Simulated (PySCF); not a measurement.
# C₃H₈OSi: core binding energies at several levels of theory, part 3 of 4

PySCF 2.14.0. Atoms count from 0. The steps go on from the part before.

## 7. X-ray photoelectron lines: HF, X2C

The job: settings as JSON, then the geometry in Å.

```
{"job": {"kind": "xps", "xc": "HF"}, "charge": 0, "multiplicity": 1}
C     -2.217492     0.051106    -0.264867
Si    -0.625534     0.190195     0.704658
C      0.821883    -0.314039    -0.490518
C      2.253691    -0.053477    -0.101154
O      0.531359    -0.848338    -1.539022
H     -2.235822     0.798925    -1.071821
H     -3.102480     0.199644     0.371274
H     -2.269973    -0.944373    -0.729873
H     -0.385510     1.570284     1.236353
H     -0.590040    -0.749952     1.871107
H      2.934750    -0.540495    -0.813297
H      2.437536     1.034051    -0.100438
H      2.449919    -0.408765     0.923387
```

With the program's defaults for keys left out, this is: delta-SCF UKS HF, pcX-2 on the ionised atom, pcseg-1 elsewhere, spin-free X2C.

What it wrote:

```text
ground state, core basis on atom 0 (C), 145 functions
  cycle   1  E = -482.50525163  |g| = 7.15e-01
  cycle   2  E = -482.57538539  |g| = 5.98e-01
  cycle   3  E = -482.64239814  |g| = 6.89e-02
  cycle   4  E = -482.64490454  |g| = 1.98e-02
  cycle   5  E = -482.64512623  |g| = 8.84e-03
  cycle   6  E = -482.64518178  |g| = 3.66e-03
  cycle   7  E = -482.64519034  |g| = 9.55e-04
  cycle   8  E = -482.64519096  |g| = 1.68e-04
  E(ground) = -482.64519096 Eh
hole in C 1s of atom 0
  cycle   1  E = -471.42632889  |g| = 1.49e+00
  cycle   2  E = -471.79408187  |g| = 7.49e-01
  cycle   3  E = -471.97780640  |g| = 9.57e-02
  cycle   4  E = -471.98167755  |g| = 2.03e-02
  cycle   5  E = -471.98221540  |g| = 1.38e-02
  cycle   6  E = -471.98248855  |g| = 7.98e-03
  cycle   7  E = -471.98261950  |g| = 2.36e-03
  cycle   8  E = -471.98263031  |g| = 8.30e-04
  cycle   9  E = -471.98263129  |g| = 2.25e-04
  E(ion) = -471.98263129 Eh   <S^2> = 0.7835   hole on atom = 1.000   binding energy = 290.143 eV
ground state, core basis on atom 1 (Si), 156 functions
  cycle   1  E = -482.71387976  |g| = 7.24e-02
  cycle   2  E = -482.71406720  |g| = 7.02e-03
  cycle   3  E = -482.71407733  |g| = 2.39e-03
  cycle   4  E = -482.71407892  |g| = 9.16e-04
  cycle   5  E = -482.71407920  |g| = 3.37e-04
  E(ground) = -482.71407920 Eh
hole in Si 1s of atom 1
  cycle   1  E = -413.76946688  |g| = 4.32e+00
  cycle   2  E = -414.71245810  |g| = 1.02e+00
  cycle   3  E = -414.81882485  |g| = 1.19e-01
  cycle   4  E = -414.82246845  |g| = 6.11e-02
  cycle   5  E = -414.82388248  |g| = 1.03e-02
  cycle   6  E = -414.82395765  |g| = 3.82e-03
  cycle   7  E = -414.82398275  |g| = 2.01e-03
  cycle   8  E = -414.82399350  |g| = 1.11e-03
  cycle   9  E = -414.82399771  |g| = 5.28e-04
  cycle  10  E = -414.82399880  |g| = 3.12e-04
  E(ion) = -414.82399880 Eh   <S^2> = 0.7554   hole on atom = 1.000   binding energy = 1847.383 eV
hole in Si 2p of atom 1
  cycle   1  E = -478.48065254  |g| = 1.21e+00
  cycle   2  E = -478.76653116  |g| = 4.15e-01
  cycle   3  E = -478.80100623  |g| = 6.28e-02
  cycle   4  E = -478.80227405  |g| = 3.61e-02
  cycle   5  E = -478.80285397  |g| = 7.93e-03
  cycle   6  E = -478.80294129  |g| = 4.14e-03
  cycle   7  E = -478.80297981  |g| = 2.01e-03
  cycle   8  E = -478.80299134  |g| = 9.03e-04
  cycle   9  E = -478.80299376  |g| = 4.12e-04
  E(ion) = -478.80299376 Eh   <S^2> = 0.7606   hole on atom = 1.002   binding energy = 106.426 eV
  2p3/2 = 106.235 eV   2p1/2 = 106.829 eV
ground state, core basis on atom 2 (C), 145 functions
  cycle   1  E = -482.65443602  |g| = 3.56e-02
  cycle   2  E = -482.65463114  |g| = 9.77e-03
  cycle   3  E = -482.65464652  |g| = 5.99e-03
  cycle   4  E = -482.65465401  |g| = 9.52e-04
  cycle   5  E = -482.65465435  |g| = 3.41e-04
  E(ground) = -482.65465435 Eh
hole in C 1s of atom 2
  cycle   1  E = -471.33176740  |g| = 1.49e+00
  cycle   2  E = -471.58247532  |g| = 9.61e-01
  cycle   3  E = -471.86237974  |g| = 2.40e-01
  cycle   4  E = -471.88332690  |g| = 7.43e-02
  cycle   5  E = -471.88643383  |g| = 2.94e-02
  cycle   6  E = -471.88865948  |g| = 2.82e-02
  cycle   7  E = -471.88954509  |g| = 2.87e-02
  cycle   8  E = -471.88431924  |g| = 2.26e-02
  cycle   9  E = -471.87965980  |g| = 1.24e-02
  cycle  10  E = -471.87911572  |g| = 5.55e-03
[... 30 cycles left out ...]
  cycle  41  E = -471.87898665  |g| = 4.29e-03
  cycle  42  E = -471.87889868  |g| = 4.23e-03
  cycle  43  E = -471.87885072  |g| = 4.24e-03
  cycle  44  E = -471.87874087  |g| = 4.35e-03
  cycle  45  E = -471.87885508  |g| = 4.25e-03
  cycle  46  E = -471.87886832  |g| = 4.23e-03
  cycle  47  E = -471.88005737  |g| = 7.83e-03
  cycle  48  E = -471.87910260  |g| = 4.49e-03
  cycle  49  E = -471.87846606  |g| = 5.22e-03
  cycle  50  E = -471.87926245  |g| = 4.94e-03
hole again with damping 0.5
  cycle   1  E = -471.33176740  |g| = 1.49e+00
  cycle   2  E = -471.58247532  |g| = 9.61e-01
  cycle   3  E = -471.87794143  |g| = 1.15e-01
  cycle   4  E = -471.88320684  |g| = 5.30e-02
  cycle   5  E = -471.88478121  |g| = 3.76e-02
  cycle   6  E = -471.88687081  |g| = 2.87e-02
  cycle   7  E = -471.88896382  |g| = 2.85e-02
  cycle   8  E = -471.89007517  |g| = 2.91e-02
  cycle   9  E = -471.88234989  |g| = 1.98e-02
  cycle  10  E = -471.87989577  |g| = 1.19e-02
[... 60 cycles left out ...]
  cycle  71  E = -471.87908140  |g| = 4.36e-03
  cycle  72  E = -471.87852689  |g| = 4.82e-03
  cycle  73  E = -471.87869988  |g| = 4.40e-03
  cycle  74  E = -471.87884891  |g| = 4.24e-03
  cycle  75  E = -471.87906539  |g| = 4.42e-03
  cycle  76  E = -471.87892876  |g| = 4.23e-03
  cycle  77  E = -471.87884832  |g| = 4.24e-03
  cycle  78  E = -471.87944560  |g| = 5.48e-03
  cycle  79  E = -471.87905573  |g| = 4.42e-03
  cycle  80  E = -471.87894148  |g| = 4.28e-03
hole again, all orbitals by overlap
  cycle   1  E = -471.33176740  |g| = 1.49e+00
  cycle   2  E = -471.58247532  |g| = 9.61e-01
  cycle   3  E = -471.87794143  |g| = 1.15e-01
  cycle   4  E = -471.88320684  |g| = 5.30e-02
  cycle   5  E = -471.88478121  |g| = 3.76e-02
  cycle   6  E = -471.88687081  |g| = 2.87e-02
  cycle   7  E = -471.88896382  |g| = 2.85e-02
  cycle   8  E = -471.89007517  |g| = 2.91e-02
  cycle   9  E = -471.88234989  |g| = 1.98e-02
  cycle  10  E = -471.87989577  |g| = 1.19e-02
[... 60 cycles left out ...]
  cycle  71  E = -471.87908140  |g| = 4.36e-03
  cycle  72  E = -471.87852689  |g| = 4.82e-03
  cycle  73  E = -471.87869988  |g| = 4.40e-03
  cycle  74  E = -471.87884891  |g| = 4.24e-03
  cycle  75  E = -471.87906539  |g| = 4.42e-03
  cycle  76  E = -471.87892876  |g| = 4.23e-03
  cycle  77  E = -471.87884832  |g| = 4.24e-03
  cycle  78  E = -471.87944560  |g| = 5.48e-03
  cycle  79  E = -471.87905573  |g| = 4.42e-03
  cycle  80  E = -471.87894148  |g| = 4.28e-03
  E(ion) = -471.87894148 Eh   <S^2> = 0.9063   hole on atom = 1.000   binding energy = 293.222 eV
ground state, core basis on atom 3 (C), 145 functions
  cycle   1  E = -482.64600235  |g| = 2.55e-02
  cycle   2  E = -482.64607446  |g| = 4.98e-03
  cycle   3  E = -482.64608051  |g| = 1.79e-03
  cycle   4  E = -482.64608141  |g| = 3.25e-04
  E(ground) = -482.64608141 Eh
hole in C 1s of atom 3
  cycle   1  E = -471.40304730  |g| = 1.49e+00
  cycle   2  E = -471.75626455  |g| = 7.62e-01
  cycle   3  E = -471.94331712  |g| = 1.35e-01
  cycle   4  E = -471.94941779  |g| = 6.01e-02
  cycle   5  E = -471.95092623  |g| = 1.70e-02
  cycle   6  E = -471.95140813  |g| = 9.41e-03
  cycle   7  E = -471.95162455  |g| = 3.38e-03
  cycle   8  E = -471.95165034  |g| = 1.17e-03
  cycle   9  E = -471.95165384  |g| = 7.36e-04
  cycle  10  E = -471.95165544  |g| = 6.96e-04
  cycle  11  E = -471.95165723  |g| = 6.85e-04
  cycle  12  E = -471.95166415  |g| = 6.50e-04
  cycle  13  E = -471.95168441  |g| = 5.59e-04
  cycle  14  E = -471.95170546  |g| = 4.77e-04
  cycle  15  E = -471.95170814  |g| = 2.56e-04
  E(ion) = -471.95170814 Eh   <S^2> = 0.7948   hole on atom = 1.000   binding energy = 291.009 eV
ground state, core basis on atom 4 (O), 145 functions
  cycle   1  E = -482.67502054  |g| = 3.70e-02
  cycle   2  E = -482.67514428  |g| = 1.09e-02
  cycle   3  E = -482.67516098  |g| = 6.44e-03
  cycle   4  E = -482.67516836  |g| = 7.58e-04
  cycle   5  E = -482.67516856  |g| = 2.50e-04
  E(ground) = -482.67516856 Eh
hole in O 1s of atom 4
  cycle   1  E = -462.10488502  |g| = 2.20e+00
  cycle   2  E = -462.61550919  |g| = 1.22e+00
  cycle   3  E = -462.93821348  |g| = 1.16e-01
  cycle   4  E = -462.94338892  |g| = 3.17e-02
  cycle   5  E = -462.94410436  |g| = 1.51e-02
  cycle   6  E = -462.94441495  |g| = 4.96e-03
  cycle   7  E = -462.94445395  |g| = 2.21e-03
  cycle   8  E = -462.94446229  |g| = 9.64e-04
  cycle   9  E = -462.94446405  |g| = 2.95e-04
  E(ion) = -462.94446405 Eh   <S^2> = 0.7734   hole on atom = 1.000   binding energy = 536.900 eV
```

It took 68 s on 1 thread of Arm Neoverse V1, shared host; peak memory 0.51 GiB.

**What went wrong.** The run did not converge. Numbers from the part that failed are no properties of the molecule.

## 8. Core-electron binding energies: SCAN, X2C

Settings changed since step 7:

```diff
@@ -1,2 +1,2 @@
-{"job": {"kind": "xps", "xc": "HF"}, "charge": 0, "multiplicity": 1}
+{"job": {"kind": "xps", "basis": "pcX-1"}, "charge": 0, "multiplicity": 1}
 C     -2.217492     0.051106    -0.264867
```

Level: delta-SCF UKS SCAN, pcX-1 on the ionised atom, pcseg-1 elsewhere, spin-free X2C.

What it wrote:

```text
ground state, core basis on atom 0 (C), 124 functions
  cycle   1  E = -484.21085509  |g| = 7.70e-01
  cycle   2  E = -483.51770875  |g| = 1.90e+00
  cycle   3  E = -484.31983560  |g| = 3.06e-01
  cycle   4  E = -484.34103316  |g| = 8.56e-02
  cycle   5  E = -484.34272619  |g| = 1.62e-02
  cycle   6  E = -484.34281174  |g| = 6.18e-03
  cycle   7  E = -484.34282145  |g| = 1.98e-03
  cycle   8  E = -484.34282171  |g| = 3.04e-04
  E(ground) = -484.38381762 Eh
hole in C 1s of atom 0
  cycle   1  E = -473.11187590  |g| = 1.50e+00
  cycle   2  E = -472.56524591  |g| = 1.70e+00
  cycle   3  E = -473.63371775  |g| = 3.15e-01
  cycle   4  E = -473.67011939  |g| = 9.92e-02
  cycle   5  E = -473.67316054  |g| = 6.76e-02
  cycle   6  E = -473.67469023  |g| = 3.36e-02
  cycle   7  E = -473.67518744  |g| = 3.63e-03
  cycle   8  E = -473.67519737  |g| = 1.47e-03
  cycle   9  E = -473.67519935  |g| = 7.39e-04
  cycle  10  E = -473.67519938  |g| = 3.73e-04
  E(ion) = -473.71497975 Eh   <S^2> = 0.7666   hole on atom = 1.000   binding energy = 290.314 eV
ground state, core basis on atom 1 (Si), 136 functions
  cycle   1  E = -484.44014804  |g| = 1.81e-01
  cycle   2  E = -484.43994682  |g| = 5.00e-02
  cycle   3  E = -484.43982681  |g| = 5.06e-02
  cycle   4  E = -484.44054011  |g| = 5.96e-03
  cycle   5  E = -484.44054233  |g| = 4.20e-03
  cycle   6  E = -484.44054617  |g| = 2.88e-04
  E(ground) = -484.43930440 Eh
hole in Si 1s of atom 1
  cycle   1  E = -415.51646520  |g| = 4.35e+00
  cycle   2  E = -415.45154845  |g| = 2.22e+00
  cycle   3  E = -415.83416898  |g| = 1.22e+00
  cycle   4  E = -416.37668430  |g| = 7.06e-01
  cycle   5  E = -416.55331971  |g| = 2.29e-01
  cycle   6  E = -416.57732236  |g| = 5.26e-02
  cycle   7  E = -416.57872310  |g| = 1.89e-02
  cycle   8  E = -416.57894139  |g| = 2.92e-03
  cycle   9  E = -416.57894594  |g| = 1.46e-03
  cycle  10  E = -416.57894666  |g| = 3.18e-04
  E(ion) = -416.58647525 Eh   <S^2> = 0.7525   hole on atom = 1.000   binding energy = 1846.370 eV
hole in Si 2p of atom 1
  cycle   1  E = -480.17158554  |g| = 1.23e+00
  cycle   2  E = -479.88345316  |g| = 1.25e+00
  cycle   3  E = -480.29099483  |g| = 6.82e-01
  cycle   4  E = -480.48059690  |g| = 2.03e-01
  cycle   5  E = -480.49491162  |g| = 7.35e-02
  cycle   6  E = -480.49782287  |g| = 1.79e-02
  cycle   7  E = -480.49800469  |g| = 3.61e-03
  cycle   8  E = -480.49801151  |g| = 1.85e-03
  cycle   9  E = -480.49801357  |g| = 5.99e-04
  cycle  10  E = -480.49801357  |g| = 1.87e-04
  E(ion) = -480.50871469 Eh   <S^2> = 0.7528   hole on atom = 1.002   binding energy = 106.957 eV
  2p3/2 = 106.740 eV   2p1/2 = 107.360 eV
ground state, core basis on atom 2 (C), 124 functions
  cycle   1  E = -484.34229380  |g| = 5.09e-02
  cycle   2  E = -484.34170256  |g| = 7.29e-02
  cycle   3  E = -484.34277310  |g| = 2.77e-02
  cycle   4  E = -484.34292784  |g| = 5.91e-03
  cycle   5  E = -484.34293561  |g| = 1.78e-03
  cycle   6  E = -484.34293818  |g| = 1.69e-04
  E(ground) = -484.38363652 Eh
hole in C 1s of atom 2
  cycle   1  E = -473.01794087  |g| = 1.50e+00
  cycle   2  E = -470.62021740  |g| = 2.34e+00
  cycle   3  E = -473.17375689  |g| = 8.49e-01
  cycle   4  E = -473.40552332  |g| = 6.59e-01
  cycle   5  E = -473.54136636  |g| = 3.05e-01
  cycle   6  E = -473.57772275  |g| = 8.12e-02
  cycle   7  E = -473.58147472  |g| = 1.72e-02
  cycle   8  E = -473.58190905  |g| = 9.90e-03
  cycle   9  E = -473.58216833  |g| = 7.81e-03
  cycle  10  E = -473.58244545  |g| = 3.50e-03
  cycle  11  E = -473.58247403  |g| = 2.16e-03
  cycle  12  E = -473.58247771  |g| = 1.07e-03
  cycle  13  E = -473.58247894  |g| = 5.87e-04
  cycle  14  E = -473.58248124  |g| = 3.76e-04
  E(ion) = -473.62131821 Eh   <S^2> = 0.8513   hole on atom = 1.000   binding energy = 292.858 eV
ground state, core basis on atom 3 (C), 124 functions
  cycle   1  E = -484.34306858  |g| = 4.89e-02
  cycle   2  E = -484.34215418  |g| = 8.06e-02
  cycle   3  E = -484.34346604  |g| = 2.41e-02
  cycle   4  E = -484.34357918  |g| = 4.70e-03
  cycle   5  E = -484.34358466  |g| = 6.72e-04
  cycle   6  E = -484.34358594  |g| = 1.27e-04
  E(ground) = -484.38475381 Eh
hole in C 1s of atom 3
  cycle   1  E = -473.09373021  |g| = 1.50e+00
  cycle   2  E = -472.27821634  |g| = 1.91e+00
  cycle   3  E = -473.44938910  |g| = 6.98e-01
  cycle   4  E = -473.52120953  |g| = 5.65e-01
  cycle   5  E = -473.64960529  |g| = 4.91e-02
  cycle   6  E = -473.65051188  |g| = 1.61e-02
  cycle   7  E = -473.65065522  |g| = 5.61e-03
  cycle   8  E = -473.65067238  |g| = 2.68e-03
  cycle   9  E = -473.65067893  |g| = 8.63e-04
  cycle  10  E = -473.65067931  |g| = 3.94e-04
  E(ion) = -473.69054506 Eh   <S^2> = 0.7678   hole on atom = 1.000   binding energy = 291.004 eV
ground state, core basis on atom 4 (O), 124 functions
  cycle   1  E = -484.34477544  |g| = 3.74e-02
  cycle   2  E = -484.34461045  |g| = 3.96e-02
  cycle   3  E = -484.34502657  |g| = 5.19e-03
  cycle   4  E = -484.34502729  |g| = 5.40e-03
  cycle   5  E = -484.34503273  |g| = 5.89e-04
  cycle   6  E = -484.34503424  |g| = 1.48e-04
  E(ground) = -484.38348523 Eh
hole in O 1s of atom 4
  cycle   1  E = -463.75286848  |g| = 2.21e+00
  cycle   2  E = -462.59722238  |g| = 2.35e+00
  cycle   3  E = -464.32008751  |g| = 6.41e-01
  cycle   4  E = -464.45417957  |g| = 4.66e-01
  cycle   5  E = -464.57601445  |g| = 1.02e-01
  cycle   6  E = -464.58091740  |g| = 2.84e-02
  cycle   7  E = -464.58135756  |g| = 6.40e-03
  cycle   8  E = -464.58137835  |g| = 3.18e-03
  cycle   9  E = -464.58138400  |g| = 8.51e-04
  cycle  10  E = -464.58138514  |g| = 2.95e-04
  E(ion) = -464.62154864 Eh   <S^2> = 0.7656   hole on atom = 1.000   binding energy = 537.750 eV
```

Run time: 32 s. Hardware: 1 thread of Arm Neoverse V1, shared host; peak memory 0.42 GiB.

Binding energies by hole, beside the orbital energy of the ground state; the difference holds orbital relaxation and, for a density functional, its self-interaction error:

| hole | stands for | environment | ΔSCF (eV; 2p as the shell's mean) | −ε (eV) | ⟨S²⟩ |
| --- | --- | --- | --- | --- | --- |
| C1s on C0 | C0 | methyl carbon bonded to Si | 290.31 | 273.2 | 0.767 |
| Si1s on Si1 | Si1 | silicon bonded to 2 C, 2 H | 1846.37 | 1793.3 | 0.752 |
| Si2p on Si1 | Si1 | silicon bonded to 2 C, 2 H | 106.95 | 96.2 | 0.753 |
| C1s on C2 | C2 | carbonyl carbon | 292.86 (doubtful) | 275.8 | 0.851 |
| C1s on C3 | C3 | methyl carbon α to a carbonyl | 291.00 | 273.8 | 0.768 |
| O1s on O4 | O4 | carbonyl oxygen | 537.75 | 516.3 | 0.766 |

Doubtful: the ion did not converge, its hole moved, or its ⟨S²⟩ is well above 0.75.

With the spin-orbit splitting: Si1 2p3/2 106.74, 2p1/2 107.36 eV. The table gives each 2p level as the mean over the whole 2p shell (two parts 2p3/2, one part 2p1/2), which differs a little from the single hole in the log.

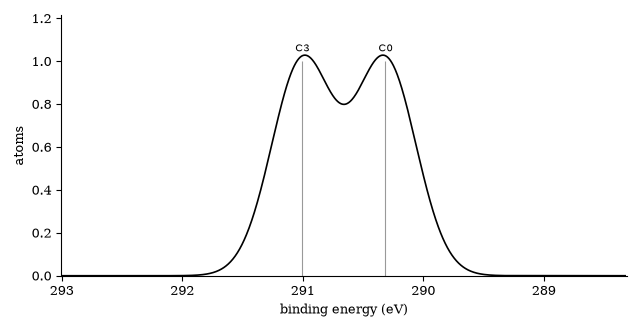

The C1s photoelectron lines, weighted by the number of atoms. Only 2 of the 3 C atoms are covered by sound results. Lines are broadened to a width of 0.60 eV (Gaussian).

[end of part 3 of 4]
